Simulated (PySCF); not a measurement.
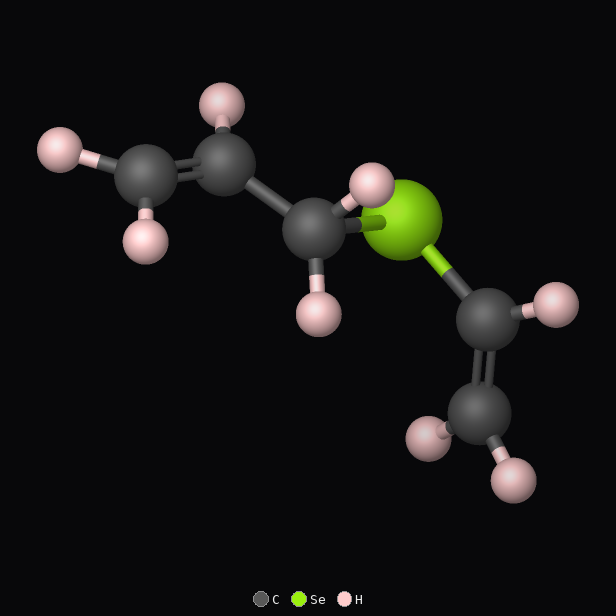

Geometry: a frame of a GFN2-xTB molecular-dynamics simulation, not a minimum. Properties computed with PBE0/pcSseg-1, gas phase (PySCF 2.14.0).

What is the HOMO–LUMO gap?

Answer. 4.92 eV.

Give the dipole moment at this level.

Answer. 1.64 D.

What is the HOMO energy (Kohn–Sham orbital)?

Answer. −6.05 eV.

The PBE0/pcSseg-1 NMR shielding run behind this (14 atoms in its input) needed 43 s of wall time on one thread (processor not recorded).
